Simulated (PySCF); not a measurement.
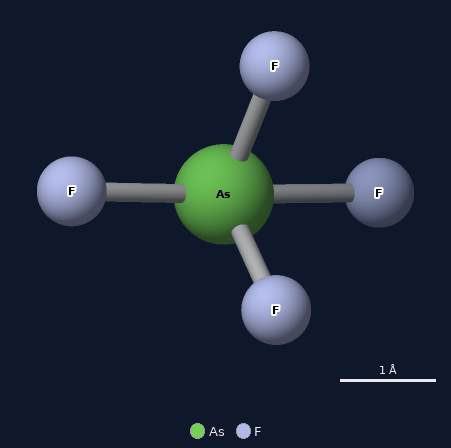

The structure as given in the input (ball-and-stick view, seen at a tilt). Bond lengths as drawn: As–F 1.66 to 1.88 Å.

# Run report: AsF4, geometry relaxation

The run: geometry relaxation of AsF4, multiplicity 2, SMILES F[As](F)(F)F. Method and program: PBE0-D3(BJ)/def2-SVP geometry optimisation, gas phase (PySCF 2.14.0).

## Input
```
{"job": {"xc": "PBE0", "basis": "def2-SVP", "d3": "d3bj", "grid": 2, "kind": "geom", "shake": 0.01}, "charge": 0, "multiplicity": 2}
As     0.195326     0.009870    -0.409730
F      1.472348     1.215698     0.267945
F     -1.043040     0.935299     0.344254
F     -1.118071    -1.151457    -1.047753
F      0.518385    -1.046235     0.824579
```

The first line tells a small driver script what to run in PySCF; the rest is the geometry in Å.

Launched with:
```bash
OMP_NUM_THREADS=1 python <driver script> task.json out
```

## What the program printed
```
step   0  E = -2633.99860780  max force = 0.030857
step   1  E = -2634.01534706  max force = 0.011802
step   2  E = -2634.01644023  max force = 0.004660
step   3  E = -2634.01671653  max force = 0.002195
step   4  E = -2634.01678928  max force = 0.002346
step   5  E = -2634.01681249  max force = 0.000391
step   6  E = -2634.01681400  max force = 0.000089
optimisation converged
```

## Trajectory as extended XYZ (Å, eV, eV/Å), 7 frames, from step=0 to step=6
```
5
Properties=species:S:1:pos:R:3:forces:R:3 step=0 energy=-71674.75289
As    0.1953    0.0099   -0.4097   -1.4630   1.3330   0.6681
F     1.4724    1.2157    0.2680   -1.0645  -1.2600  -1.3202
F    -1.0430    0.9353    0.3443    0.2985  -0.0047  -0.4339
F    -1.1181   -1.1515   -1.0477    1.5867   1.1700  -0.0434
F     0.5184   -1.0462    0.8246    0.6422  -1.2384   1.1294
5
Properties=species:S:1:pos:R:3:forces:R:3 step=1 energy=-71675.20839
As    0.1537    0.0266   -0.3402    0.0168  -0.5234   0.6069
F     1.4412    1.1601    0.1484   -0.2802  -0.2801  -0.3131
F    -1.0796    0.9549    0.3644   -0.0789   0.1812   0.1440
F    -1.0262   -1.0754   -1.0933    0.4180   0.2542  -0.0941
F     0.5358   -1.1031    0.8998   -0.0757   0.3680  -0.3437
5
Properties=species:S:1:pos:R:3:forces:R:3 step=2 energy=-71675.23814
As    0.1477    0.0207   -0.3252   -0.1289  -0.1477   0.2396
F     1.4238    1.1485    0.1195    0.1374   0.0596  -0.0636
F    -1.0792    0.9616    0.3902   -0.0020  -0.0212   0.0440
F    -0.9934   -1.0678   -1.1122    0.0103  -0.0260  -0.1651
F     0.5260   -1.0999    0.9071   -0.0168   0.1353  -0.0550
5
Properties=species:S:1:pos:R:3:forces:R:3 step=3 energy=-71675.24566
As    0.1407    0.0226   -0.3148   -0.1128   0.0260   0.0023
F     1.4368    1.1426    0.0995    0.0649   0.0942   0.0015
F    -1.0963    0.9448    0.4115    0.0869  -0.0172   0.0275
F    -0.9790   -1.0626   -1.1368   -0.0258  -0.0731  -0.0938
F     0.5228   -1.0842    0.9199   -0.0132  -0.0300   0.0625
5
Properties=species:S:1:pos:R:3:forces:R:3 step=4 energy=-71675.24764
As    0.1374    0.0185   -0.3098   -0.0165   0.1206  -0.0752
F     1.4324    1.1563    0.0847    0.0085  -0.0223   0.0040
F    -1.0866    0.9419    0.4343   -0.0088  -0.0539  -0.0250
F    -0.9663   -1.0697   -1.1600   -0.0148   0.0140   0.0136
F     0.5081   -1.0837    0.9302    0.0316  -0.0585   0.0827
5
Properties=species:S:1:pos:R:3:forces:R:3 step=5 energy=-71675.24827
As    0.1376    0.0217   -0.3110   -0.0030   0.0144  -0.0201
F     1.4351    1.1547    0.0871   -0.0075   0.0014   0.0031
F    -1.0931    0.9352    0.4317    0.0009  -0.0036   0.0016
F    -0.9672   -1.0670   -1.1589    0.0026   0.0017   0.0007
F     0.5126   -1.0815    0.9305    0.0070  -0.0138   0.0146
5
Properties=species:S:1:pos:R:3:forces:R:3 step=6 energy=-71675.24831
As    0.1376    0.0222   -0.3115    0.0033  -0.0013   0.0006
F     1.4327    1.1569    0.0888   -0.0041   0.0046   0.0009
F    -1.0946    0.9331    0.4318   -0.0022  -0.0020   0.0020
F    -0.9656   -1.0676   -1.1598    0.0022   0.0004  -0.0007
F     0.5147   -1.0814    0.9299    0.0008  -0.0017  -0.0028
```

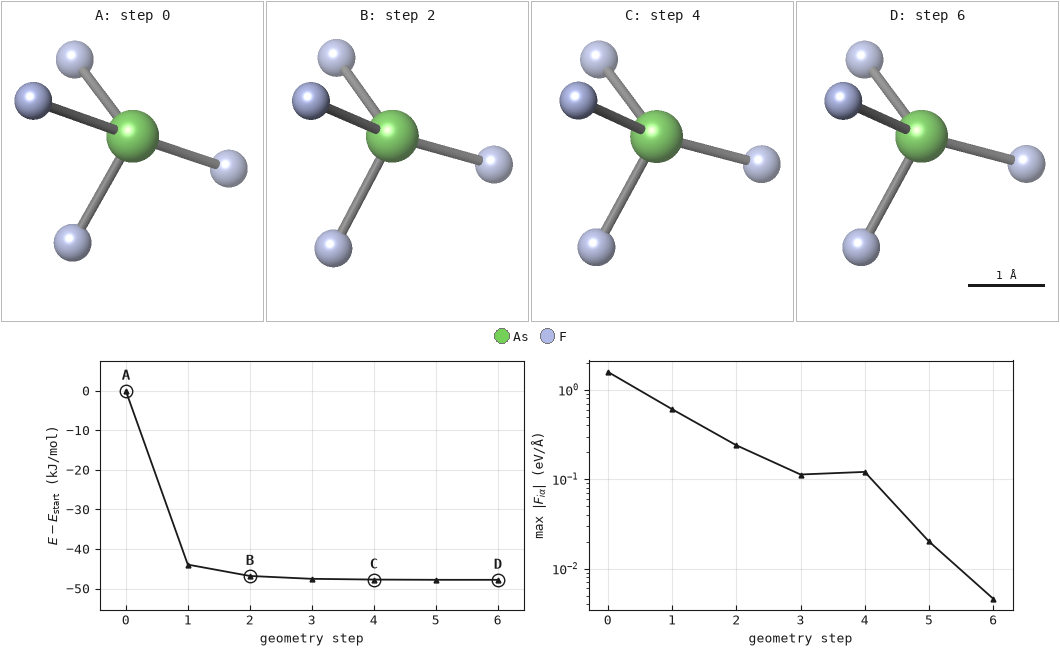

Frames of the relaxation (ball-and-stick view, seen at an oblique angle) above the curves, on which the letters mark them (steps are counted from 0).

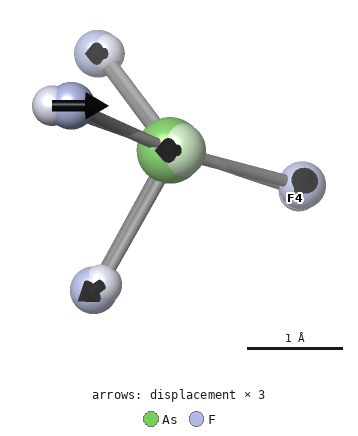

Start (faint) and end (solid) with the displacements as black arrows, magnified 3 times (ball-and-stick view, seen at an oblique angle). The two geometries are laid on each other by the best rigid fit. The largest moves after the best rigid fit, 0.20 Å, are those of F2 and F4. Largest moves by element: F 0.20 Å, As 0.11 Å. Distances before and after: As1–F2 1.883 → 1.768 Å, As1–F4 1.866 → 1.768 Å, As1–F5 1.656 → 1.703 Å, As1–F3 1.720 → 1.703 Å. Among the angles that change: F2–As1–F4 177.9° → 164.1°, F2–As1–F3 89.2° → 95.0°, F2–As1–F5 90.4° → 95.1°. Over 6 geometry steps the energy falls by 47.8 kJ/mol. The largest force component goes from 1.6 to 0.0046 eV/Å. (Atoms are counted from 1 in the order of the input.)

## Key numbers

- outcome: converged
- total energy: −2634.016814 hartree
- ⟨S²⟩: 0.755
- dipole moment: 1.48 D
- point group: C2v
- hardware: 1 CPU thread, shared host
- wall time: 43 s
- peak memory: 0.44 GiB

Hardware: one thread of Arm Neoverse V2. The machine was shared with other jobs.
